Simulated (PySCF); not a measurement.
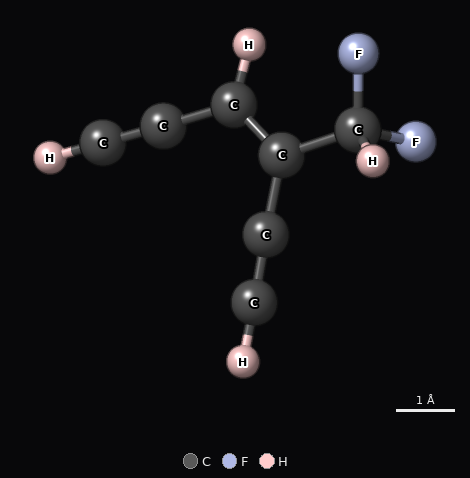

Figure 1. The structure (ball-and-stick view, seen at a tilt). Bond lengths as drawn: C–C 1.20 to 1.51 Å, C–F 1.35 to 1.36 Å and C–H 1.05 to 1.10 Å.

# C7H4F2: NMR shielding calculation

The run: NMR shielding calculation of C7H4F2. Method and program: GIAO BLYP/pcSseg-1 NMR shielding, non-relativistic, IEF-PCM chloroform (PySCF 2.14.0).

The geometry comes from this level: GFN2-xTB. It belongs to a series of runs on one base structure; here: solvent chloroform; BLYP/pcSseg-1; damp 0.3; guess sap. Figures and captions count atoms from 1; the log counts them from 0 in places.

## The input
```
{"job": {"kind": "nmr", "xc": "BLYP", "basis": "pcSseg-1", "solvent": "chloroform", "pop": true, "scf": {"damp": 0.3, "guess": "sap"}}, "charge": 0, "multiplicity": 1}
C      3.046059    -0.391135    -0.062240
C      1.874018    -0.653948    -0.016166
C      0.514049    -0.995380     0.028364
C     -0.477917    -0.110248    -0.176101
C     -0.257929     1.252418    -0.467800
C     -0.107216     2.418263    -0.714643
C     -1.926176    -0.532826    -0.141083
F     -2.102042    -1.675818     0.564714
F     -2.381778    -0.797196    -1.396927
H      4.067633    -0.155911    -0.100173
H      0.282263    -2.029942     0.246378
H      0.047660     3.432347    -0.933556
H     -2.583012     0.239863     0.290258
```

The first line tells a small driver script what to run in PySCF; the rest is the geometry in Å.

Launch command:
```bash
OMP_NUM_THREADS=1 python <driver script> task.json out
```

## The program's output
```
damping 0.30 in the first 6 cycles
final grid: 123152 points
cycle   1  E = -453.2563234879  dE =  1.260e+01  |g| = 5.683e+00  |ddm| = 5.139e+01
cycle   2  E = -424.5540647007  dE =  2.870e+01  |g| = 1.203e+01  |ddm| = 5.321e+01
cycle   3  E = -424.0935712328  dE =  4.605e-01  |g| = 9.898e+00  |ddm| = 1.192e+02
cycle   4  E = -392.0927598365  dE =  3.200e+01  |g| = 1.445e+01  |ddm| = 1.188e+02
cycle   5  E = -414.6392129514  dE = -2.255e+01  |g| = 1.190e+01  |ddm| = 3.301e+01
cycle   6  E = -301.3792903329  dE =  1.133e+02  |g| = 2.064e+01  |ddm| = 4.156e+01
cycle   7  E = -209.3910772824  dE =  9.199e+01  |g| = 2.455e+01  |ddm| = 3.664e+01
cycle   8  E = -389.4074412149  dE = -1.800e+02  |g| = 1.288e+01  |ddm| = 6.399e+01
cycle   9  E = -407.3853795403  dE = -1.798e+01  |g| = 1.279e+01  |ddm| = 6.925e+01
cycle  10  E = -456.4277189114  dE = -4.904e+01  |g| = 6.245e+00  |ddm| = 4.393e+01
cycle  11  E = -446.6238027813  dE =  9.804e+00  |g| = 6.717e+00  |ddm| = 1.425e+01
cycle  12  E = -463.6101683652  dE = -1.699e+01  |g| = 3.358e+00  |ddm| = 1.329e+01
cycle  13  E = -461.5227139351  dE =  2.087e+00  |g| = 3.969e+00  |ddm| = 5.954e+00
cycle  14  E = -468.3204637721  dE = -6.798e+00  |g| = 9.083e-01  |ddm| = 4.261e+00
cycle  15  E = -468.1387866737  dE =  1.817e-01  |g| = 1.264e+00  |ddm| = 1.789e+00
cycle  16  E = -468.5106515235  dE = -3.719e-01  |g| = 3.567e-01  |ddm| = 1.149e+00
cycle  17  E = -468.5350488727  dE = -2.440e-02  |g| = 1.417e-01  |ddm| = 3.438e-01
cycle  18  E = -468.5394306887  dE = -4.382e-03  |g| = 5.328e-02  |ddm| = 1.607e-01
cycle  19  E = -468.5393832127  dE =  4.748e-05  |g| = 4.932e-02  |ddm| = 6.770e-02
cycle  20  E = -468.5399975452  dE = -6.143e-04  |g| = 6.970e-03  |ddm| = 3.694e-02
cycle  21  E = -468.5400018640  dE = -4.319e-06  |g| = 4.994e-03  |ddm| = 9.498e-03
cycle  22  E = -468.5400062895  dE = -4.426e-06  |g| = 9.917e-04  |ddm| = 4.345e-03
cycle  23  E = -468.5400063604  dE = -7.090e-08  |g| = 6.392e-04  |ddm| = 1.138e-03
cycle  24  E = -468.5400063352  dE =  2.528e-08  |g| = 7.057e-04  |ddm| = 1.141e-03
cycle  25  E = -468.5400064735  dE = -1.383e-07  |g| = 9.199e-05  |ddm| = 6.988e-04
cycle  26  E = -468.5400064753  dE = -1.853e-09  |g| = 4.449e-05  |ddm| = 1.072e-04
cycle  27  E = -468.5400064755  dE = -1.852e-10  |g| = 3.531e-05  |ddm| = 6.017e-05
cycle  28  E = -468.5400064757  dE = -2.400e-10  |g| = 1.514e-05  |ddm| = 3.596e-05
converged SCF energy = -468.5400064757

GIAO shielding tensors (ppm)
atom      isotropic    diamagn.    paramagn.     s11        s22        s33       span
  0 C       76.608     257.523    -180.915     27.632     33.856    168.337    140.704
  1 C       90.836     250.147    -159.311     -8.491     -1.469    282.468    290.959
  2 C       51.894     252.371    -200.478    -57.862     55.975    157.568    215.429
  3 C       41.334     262.392    -221.058    -65.640     58.157    131.485    197.125
  4 C       92.338     247.130    -154.792     -5.107      0.221    281.900    287.006
  5 C       80.401     257.952    -177.551     23.112     38.419    179.671    156.559
  6 C       52.350     236.264    -183.914     34.091     55.845     67.115     33.024
  7 F      297.856     473.373    -175.517    195.246    331.110    367.212    171.966
  8 F      272.658     471.364    -198.706    172.799    307.085    338.092    165.293
  9 H       27.938      34.600      -6.662     24.686     25.184     33.944      9.258
 10 H       25.020      29.036      -4.016     21.685     23.777     29.598      7.913
 11 H       28.154      34.418      -6.264     24.613     25.131     34.720     10.107
 12 H       24.866      26.404      -1.538     22.599     24.541     27.457      4.858
```

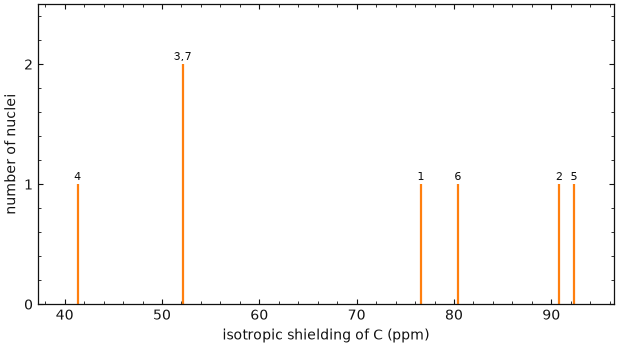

Figure 2. Isotropic shieldings of the carbon nuclei in this fixed geometry, labelled by atom number; shielding grows to the right, so chemical shift grows to the left. The least shielded is C4 (41.3 ppm), the most shielded C5 (92.3 ppm).

## Summary

| quantity | value |
| --- | --- |
| outcome | converged |
| total energy | −468.540006 hartree |
| HOMO | −6.01 eV |
| LUMO | −2.73 eV |
| dipole moment | 2.28 D |
| isotropic shielding, C | 41.3 to 92.3 ppm |
| isotropic shielding, F | 272.7 to 297.9 ppm |
| isotropic shielding, H | 24.9 to 28.2 ppm |
| hardware | 1 CPU thread, shared host |
| wall time | 32 s |
| peak memory | 0.82 GiB |

## Remarks

Settings chosen away from the usual ones: solvent chloroform; BLYP/pcSseg-1; damp 0.3; guess sap.

Hardware used: one thread of Arm Neoverse V1. The machine was shared with other jobs.
